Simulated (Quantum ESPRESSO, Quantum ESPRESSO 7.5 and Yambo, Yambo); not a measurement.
**A GW chain in Yambo: PtSeS (1T monolayer (Janus))**

Aim: the G0W0 gap of PtSeS (1T monolayer (Janus)) on PBE, step by step.

Program: Quantum ESPRESSO 7.5 and Yambo 5.3.0. Level of theory: PBE and many-body steps on it, plane waves. Results are calculated unless marked as measured.

**1. Set-up**

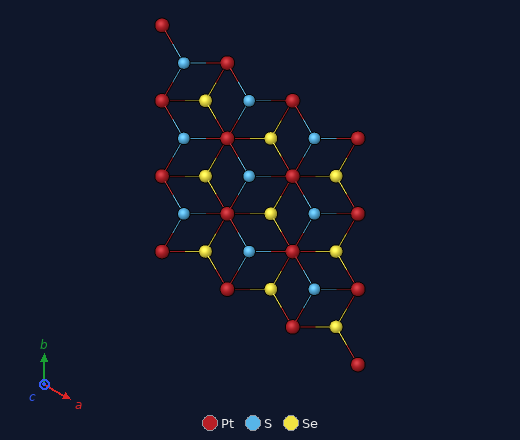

The cell as given, from above (platinum red, sulfur blue, selenium yellow). 3×3×1 cells are drawn. Some periodic images of atoms are drawn too.

The cell holds 3 atoms: 1 Pt, 1 S and 1 Se. Cell: a = 3.660 Å, b = 3.660 Å, c = 15.000 Å, α = 90.0°, β = 90.0°, γ = 120.0°. Vacuum lies along c.

The structure was relaxed with PBE. The runs that relaxed it are not among those shown. Spin-orbit coupling is left out unless a step names it.

**2. Ground state**

This step: Quantum ESPRESSO 7.5; DFT, PBE, plane waves, norm-conserving pseudopotentials.

The ground-state density comes first.

The input, pw.in:

```
&control
  calculation = 'scf'
  prefix = 'x'
  outdir = 'o'
  pseudo_dir = 'pseudo'
/
&system
  ibrav = 0
  nat = 3
  ntyp = 3
  ecutwfc = 104.0
  nbnd = 29
  force_symmorphic = .true.
/
&electrons
  conv_thr = 1e-10
  electron_maxstep = 80
  mixing_beta = 0.5
/
ATOMIC_SPECIES
  Pt 195.08 Pt.upf
  S 32.06 S.upf
  Se 78.971 Se.upf
CELL_PARAMETERS angstrom
  3.6599957729 0.0000000003 0.0000000000
  -1.8299978867 3.1696493169 0.0000000000
  0.0000000000 0.0000000000 15.0000000000
ATOMIC_POSITIONS crystal
  Pt 0.0000000000 0.0000000000 0.5029060176
  S 0.3333333333 0.6666666667 0.5831882860
  Se 0.6666666667 0.3333333333 0.4139056965
K_POINTS automatic
  9 9 1 0 0 0
```

Command:

```
> OMP_NUM_THREADS=1 mpirun -n 4 pw.x -nk 4 -in pw.in > pw.out
```

What it wrote:

```text
Program PWSCF v.7.5 starts

     This program is part of the open-source Quantum ESPRESSO suite
     for quantum simulation of materials; please cite
         "P. Giannozzi et al., J. Phys.:Condens. Matter 21 395502 (2009);
         "P. Giannozzi et al., J. Phys.:Condens. Matter 29 465901 (2017);
         "P. Giannozzi et al., J. Chem. Phys. 152 154105 (2020);
     in publications or presentations arising from this work. More details at
     Message from routine setup:
     using ibrav=0 with symmetry is DISCOURAGED, use correct ibrav instead

     G-vector sticks info

     bravais-lattice index     =            0
     lattice parameter (alat)  =       6.9164  a.u.
     unit-cell volume          =    1174.3016 (a.u.)^3
     number of atoms/cell      =            3
     number of atomic types    =            3
     number of electrons       =        48.00
     number of Kohn-Sham states=           29
     kinetic-energy cutoff     =     104.0000  Ry
     charge density cutoff     =     416.0000  Ry
     scf convergence threshold =      1.0E-10
     mixing beta               =       0.5000
     number of iterations used =            8  plain     mixing
     Exchange-correlation= PBE
                           (   1   4   3   4   0   0   0)

     celldm(1)=   6.916390  celldm(2)=   0.000000  celldm(3)=   0.000000
     celldm(4)=   0.000000  celldm(5)=   0.000000  celldm(6)=   0.000000

     crystal axes: (cart. coord. in units of alat)
               a(1) = (   1.000000   0.000000   0.000000 )
               a(2) = (  -0.500000   0.866025   0.000000 )
               a(3) = (   0.000000   0.000000   4.098365 )

     reciprocal axes: (cart. coord. in units 2 pi/alat)
               b(1) = (  1.000000  0.577350 -0.000000 )
               b(2) = ( -0.000000  1.154701  0.000000 )
               b(3) = (  0.000000 -0.000000  0.244000 )
     Pseudo is Norm-conserving + core correction, Zval = 18.0
     Generated using ONCVPSP code by D. R. Hamann
     Using radial grid of 1374 points,  8 beta functions with:
     Pseudo is Norm-conserving + core correction, Zval =  6.0
     Generated using ONCVPSP code by D. R. Hamann
     Using radial grid of 1146 points,  6 beta functions with:
     Pseudo is Norm-conserving + core correction, Zval = 24.0
     Generated using ONCVPSP code by D. R. Hamann
     Using radial grid of 1214 points,  6 beta functions with:
     Pt               18.00   195.08000     Pt( 1.00)
     S                 6.00    32.06000     S ( 1.00)
     Se               24.00    78.97100     Se( 1.00)

      6 Sym. Ops. (no inversion) found

   Cartesian axes

     site n.     atom                  positions (alat units)
         1        Pt     tau(   1) = (   0.0000000   0.0000000   2.0610926  )
         2        S      tau(   2) = (  -0.0000000   0.5773503   2.3901187  )
         3        Se     tau(   3) = (   0.5000000   0.2886751   1.6963368  )

     number of k points=    12
                       cart. coord. in units 2pi/alat
        k(    1) = (   0.0000000   0.0000000   0.0000000), wk =   0.0246914
        k(    2) = (  -0.0000000   0.1283001   0.0000000), wk =   0.1481481
        k(    3) = (  -0.0000000   0.2566001   0.0000000), wk =   0.1481481
        k(    4) = (  -0.0000000   0.3849002   0.0000000), wk =   0.1481481
        k(    5) = (  -0.0000000   0.5132002   0.0000000), wk =   0.1481481
        k(    6) = (   0.1111111   0.1924501   0.0000000), wk =   0.1481481
        k(    7) = (   0.1111111   0.3207501   0.0000000), wk =   0.2962963
        k(    8) = (   0.1111111   0.4490502   0.0000000), wk =   0.2962963
        k(    9) = (   0.1111111   0.5773503   0.0000000), wk =   0.1481481
        k(   10) = (   0.2222222   0.3849002   0.0000000), wk =   0.1481481
        k(   11) = (   0.2222222   0.5132002   0.0000000), wk =   0.2962963
        k(   12) = (   0.3333333   0.5773503   0.0000000), wk =   0.0493827

     Dense  grid:   168305 G-vectors     FFT dimensions: (  45,  45, 192)

     Initial potential from superposition of free atoms

     starting charge      47.9997, renormalised to      48.0000
     Starting wfcs are   27 randomized atomic wfcs +    2 random wfcs

     per-process dynamical memory:   132.1 Mb

     Self-consistent Calculation

     iteration #  1     ecut=   104.00 Ry     beta= 0.50

     Threshold (ethr) on eigenvalues was too large:
     Diagonalizing with lowered threshold

     total energy              =    -959.67464597 Ry
     estimated scf accuracy    <       0.41997520 Ry

     iteration #  2     ecut=   104.00 Ry     beta= 0.50

     total energy              =    -959.71776794 Ry
     estimated scf accuracy    <       0.90398948 Ry

     iteration #  3     ecut=   104.00 Ry     beta= 0.50

     total energy              =    -959.84187915 Ry
     estimated scf accuracy    <       0.21210618 Ry

     iteration #  4     ecut=   104.00 Ry     beta= 0.50

     total energy              =    -959.86358489 Ry
     estimated scf accuracy    <       0.00585070 Ry

     iteration #  5     ecut=   104.00 Ry     beta= 0.50

     total energy              =    -959.86394522 Ry
     estimated scf accuracy    <       0.00083866 Ry

     iteration #  6     ecut=   104.00 Ry     beta= 0.50

     total energy              =    -959.86396539 Ry
     estimated scf accuracy    <       0.00008679 Ry

     iteration #  7     ecut=   104.00 Ry     beta= 0.50

     total energy              =    -959.86398101 Ry
     estimated scf accuracy    <       0.00000897 Ry

     iteration #  8     ecut=   104.00 Ry     beta= 0.50

     total energy              =    -959.86398216 Ry
     estimated scf accuracy    <       0.00000021 Ry

     iteration #  9     ecut=   104.00 Ry     beta= 0.50

     total energy              =    -959.86398224 Ry
     estimated scf accuracy    <       0.00000012 Ry

     iteration # 10     ecut=   104.00 Ry     beta= 0.50

     total energy              =    -959.86398224 Ry
     estimated scf accuracy    <       0.00000002 Ry

     iteration # 11     ecut=   104.00 Ry     beta= 0.50

     total energy              =    -959.86398225 Ry
     estimated scf accuracy    <          3.6E-10 Ry

     iteration # 12     ecut=   104.00 Ry     beta= 0.50

     End of self-consistent calculation

          k = 0.0000 0.0000 0.0000 ( 20985 PWs)   bands (ev):

  -207.8263-147.3163-147.3163-147.2687 -98.6766 -52.8239 -52.8239 -52.7372
   -47.4949 -47.4949 -47.4506 -47.4506 -47.4357 -14.0732 -12.0475  -5.3553
    -5.3553  -5.1435  -2.8999  -2.8999  -1.2127  -0.6274  -0.2335  -0.2335
     2.9644   2.9644   4.5881   5.4882   5.7737

          k =-0.0000 0.1283 0.0000 ( 21019 PWs)   bands (ev):

  -207.8263-147.3163-147.3163-147.2687 -98.6765 -52.8254 -52.8243 -52.7370
   -47.4949 -47.4948 -47.4507 -47.4506 -47.4356 -13.9357 -12.0661  -5.3704
    -5.2698  -4.9972  -3.1136  -3.0033  -1.6136  -0.5645  -0.2093  -0.1001
     2.2414   2.7793   4.9102   5.7434   6.1144

          k =-0.0000 0.2566 0.0000 ( 21039 PWs)   bands (ev):

  -207.8263-147.3163-147.3163-147.2687 -98.6765 -52.8293 -52.8253 -52.7366
   -47.4949 -47.4946 -47.4507 -47.4505 -47.4355 -13.5568 -12.1148  -5.3259
    -5.0645  -4.6787  -3.8161  -3.1499  -2.1299  -0.5190  -0.3756  -0.1529
     1.4437   2.5569   5.5639   5.9862   6.3681

          k =-0.0000 0.3849 0.0000 ( 21016 PWs)   bands (ev):

     [... further k-points ...]

     highest occupied, lowest unoccupied level (ev):    -0.0608    1.4437

!    total energy              =    -959.86398225 Ry
     estimated scf accuracy    <          4.6E-11 Ry

     The total energy is the sum of the following terms:
     one-electron contribution =   -2639.19267769 Ry
     hartree contribution      =    1285.40826728 Ry
     xc contribution           =    -111.49215158 Ry
     ewald contribution        =     505.41257974 Ry

     convergence has been achieved in  12 iterations

     XML data file, charge density, pseudopotentials, collected wavefunctions

=------------------------------------------------------------------------------=
   JOB DONE.
=------------------------------------------------------------------------------=
```

The job ended after 45 s (4 MPI ranks of Arm Neoverse V1, shared host; peak memory 0.85 GiB).

This step gave:

```
total energy               : -13059.6148 eV
gap                        : 1.505 eV
k of the valence top       : 0.1111, 0.1111, 0
k of the conduction bottom : 0, 0.2222, 0
least direct gap           : 1.597 eV
```

The gap is indirect, with the least direct gap 0.09 eV higher.

**3. Bands along the symmetry lines**

Levels along a band path, at the cheap level, show where the edges lie and whether the meshes to come will hold them.

The input, pw.in:

```
&control
  calculation = 'bands'
  prefix = 'x'
  outdir = 'o'
  pseudo_dir = 'pseudo'
/
&system
  ibrav = 0
  nat = 3
  ntyp = 3
  ecutwfc = 104.0
  nbnd = 30
  force_symmorphic = .true.
/
&electrons
  conv_thr = 1e-9
  electron_maxstep = 80
  diago_full_acc = .true.
  diago_thr_init = 5e-6
/
ATOMIC_SPECIES
  Pt 195.08 Pt.upf
  S 32.06 S.upf
  Se 78.971 Se.upf
CELL_PARAMETERS angstrom
  3.6599957729 0.0000000003 0.0000000000
  -1.8299978867 3.1696493169 0.0000000000
  0.0000000000 0.0000000000 15.0000000000
ATOMIC_POSITIONS crystal
  Pt 0.0000000000 0.0000000000 0.5029060176
  S 0.3333333333 0.6666666667 0.5831882860
  Se 0.6666666667 0.3333333333 0.4139056965
K_POINTS crystal
  25
  0.00000000 0.00000000 0.00000000 1
  0.06250000 0.00000000 0.00000000 1
  0.12500000 0.00000000 0.00000000 1
  0.18750000 0.00000000 0.00000000 1
  0.25000000 0.00000000 0.00000000 1
  0.31250000 0.00000000 0.00000000 1
  0.37500000 0.00000000 0.00000000 1
  0.43750000 0.00000000 0.00000000 1
  0.50000000 0.00000000 0.00000000 1
  0.47916667 0.04166667 0.00000000 1
  0.45833333 0.08333333 0.00000000 1
  0.43750000 0.12500000 0.00000000 1
  0.41666666 0.16666666 0.00000000 1
  0.39583333 0.20833333 0.00000000 1
  0.37500000 0.25000000 0.00000000 1
  0.35416666 0.29166666 0.00000000 1
  0.33333333 0.33333333 0.00000000 1
  0.29166666 0.29166666 0.00000000 1
  0.25000000 0.25000000 0.00000000 1
  0.20833333 0.20833333 0.00000000 1
  0.16666666 0.16666666 0.00000000 1
  0.12500000 0.12500000 0.00000000 1
  0.08333333 0.08333333 0.00000000 1
  0.04166667 0.04166667 0.00000000 1
  0.00000000 0.00000000 0.00000000 1
```

What it wrote:

```text
[banner, memory and clock lines left out]
Program PWSCF v.7.5 starts

     Atomic positions and unit cell read from directory:
     o/x.save/

     Message from routine setup:
     using ibrav=0 with symmetry is DISCOURAGED, use correct ibrav instead

     G-vector sticks info

     bravais-lattice index     =            0
     lattice parameter (alat)  =       6.9164  a.u.
     unit-cell volume          =    1174.3016 (a.u.)^3
     number of atoms/cell      =            3
     number of atomic types    =            3
     number of electrons       =        48.00
     number of Kohn-Sham states=           30
     kinetic-energy cutoff     =     104.0000  Ry
     charge density cutoff     =     416.0000  Ry
     Exchange-correlation= PBE
                           (   1   4   3   4   0   0   0)

     celldm(1)=   6.916390  celldm(2)=   0.000000  celldm(3)=   0.000000
     celldm(4)=   0.000000  celldm(5)=   0.000000  celldm(6)=   0.000000

     crystal axes: (cart. coord. in units of alat)
               a(1) = (   1.000000   0.000000   0.000000 )
               a(2) = (  -0.500000   0.866025   0.000000 )
               a(3) = (   0.000000   0.000000   4.098365 )

     reciprocal axes: (cart. coord. in units 2 pi/alat)
               b(1) = (  1.000000  0.577350 -0.000000 )
               b(2) = ( -0.000000  1.154701  0.000000 )
               b(3) = (  0.000000 -0.000000  0.244000 )
     Pseudo is Norm-conserving + core correction, Zval = 18.0
     Generated using ONCVPSP code by D. R. Hamann
     Using radial grid of 1374 points,  8 beta functions with:
     Pseudo is Norm-conserving + core correction, Zval =  6.0
     Generated using ONCVPSP code by D. R. Hamann
     Using radial grid of 1146 points,  6 beta functions with:
     Pseudo is Norm-conserving + core correction, Zval = 24.0
     Generated using ONCVPSP code by D. R. Hamann
     Using radial grid of 1214 points,  6 beta functions with:
     Pt               18.00   195.08000     Pt( 1.00)
     S                 6.00    32.06000     S ( 1.00)
     Se               24.00    78.97100     Se( 1.00)

      6 Sym. Ops. (no inversion) found

   Cartesian axes

     site n.     atom                  positions (alat units)
         1        Pt     tau(   1) = (   0.0000000   0.0000000   2.0610926  )
         2        S      tau(   2) = (  -0.0000000   0.5773503   2.3901187  )
         3        Se     tau(   3) = (   0.5000000   0.2886751   1.6963368  )

     number of k points=    25
                       cart. coord. in units 2pi/alat
        k(    1) = (   0.0000000   0.0000000   0.0000000), wk =   0.0800000
        k(    2) = (   0.0625000   0.0360844   0.0000000), wk =   0.0800000
        k(    3) = (   0.1250000   0.0721688   0.0000000), wk =   0.0800000
[...]
[... 13 further rows ...]
        k(   24) = (   0.0416667   0.0721688   0.0000000), wk =   0.0800000
        k(   25) = (   0.0000000   0.0000000   0.0000000), wk =   0.0800000

     Dense  grid:   168305 G-vectors     FFT dimensions: (  45,  45, 192)

     The potential is recalculated from file :
     o/x.save/charge-density

     Starting wfcs are   27 randomized atomic wfcs +    3 random wfcs

     Band Structure Calculation

     End of band structure calculation

          k = 0.0000 0.0000 0.0000 ( 20985 PWs)   bands (ev):

  -207.8262-147.3163-147.3163-147.2687 -98.6767 -52.8239 -52.8239 -52.7373
   -47.4948 -47.4948 -47.4506 -47.4506 -47.4356 -14.0732 -12.0475  -5.3554
    -5.3554  -5.1435  -2.8999  -2.8999  -1.2127  -0.6274  -0.2335  -0.2335
     2.9644   2.9644   4.5881   5.4881   5.7735   5.8739

          k = 0.0625 0.0361 0.0000 ( 21063 PWs)   bands (ev):

  -207.8262-147.3163-147.3163-147.2687 -98.6766 -52.8244 -52.8241 -52.7372
   -47.4948 -47.4948 -47.4506 -47.4506 -47.4356 -14.0291 -12.0535  -5.3642
[...]
2.6884   2.8970   4.7007   5.5936   5.8864   6.0987

          k = 0.1250 0.0722 0.0000 ( 21033 PWs)   bands (ev):

  -207.8262-147.3163-147.3163-147.2687 -98.6766 -52.8259 -52.8245 -52.7371
[...]
2.1043   2.7424   4.9823   5.7934   6.1947   6.5433

[...]
k = 0.0417 0.0722 0.0000 ( 21073 PWs)   bands (ev):

  -207.8262-147.3163-147.3163-147.2687 -98.6766 -52.8246 -52.8241 -52.7372
[...]
2.6170   2.8664   4.7360   5.6206   5.9233   6.1712

          k = 0.0000 0.0000 0.0000 ( 20985 PWs)   bands (ev):

  -207.8262-147.3163-147.3163-147.2687 -98.6767 -52.8239 -52.8239 -52.7373
   -47.4948 -47.4948 -47.4506 -47.4506 -47.4356 -14.0732 -12.0475  -5.3554
    -5.3554  -5.1435  -2.8999  -2.8999  -1.2127  -0.6274  -0.2335  -0.2335
     2.9644   2.9644   4.5881   5.4881   5.7735   5.8739

     XML data file, pseudopotentials, collected wavefunctions
```

Wall time 26 s (4 MPI ranks); peak memory 0.65 GiB; 1.7 min of CPU time.

Numbers from this step:

* gap: 1.502 eV
* k of the valence top: 0.125, 0.125, 0
* k of the conduction bottom: 0.25, 0, 0
* least direct gap: 1.672 eV

The gap is 1.502 eV, −0.003 eV from the run before at this level.

The electronic bands at the labelled points (eV, zero at the top of the highest filled band):

```csv
point,band 21,band 22,band 23,band 24,band 25,band 26,band 27,band 28
Γ,-1.16,-0.57,-0.18,-0.18,3.02,3.02,4.64,5.54
M,-2.26,-1.91,-1.88,-1.34,2.50,2.77,5.01,6.43
K,-2.63,-2.12,-1.02,-0.76,1.66,2.14,6.35,8.38
Γ,-1.16,-0.57,-0.18,-0.18,3.02,3.02,4.64,5.54
```

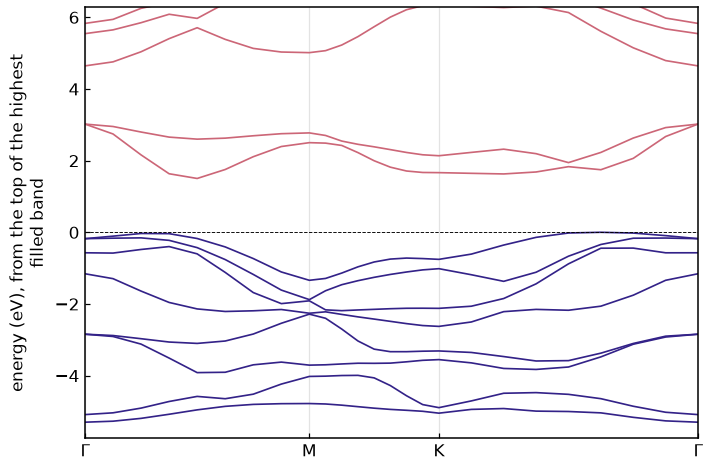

Electronic bands along the path; lines of filled and empty bands in two colours.

(Part 1 of 3 ends here.)

[Paths, hosts, dates, memory and timing lines, banners, echoed tables and standing remarks are left out of the program output.]

[Logs are printed without paths, hosts, clocks, repeated set-up lines and the standing remarks that a program may print on its own settings, such as how far it seeks lower states.]

[Runs of the session that timed out or met a known fault of the program may be left out.]

[Hosts, paths, dates, database ids (printed as entryN), source tags and the programs' standing remarks are cut or masked in the printed files.]
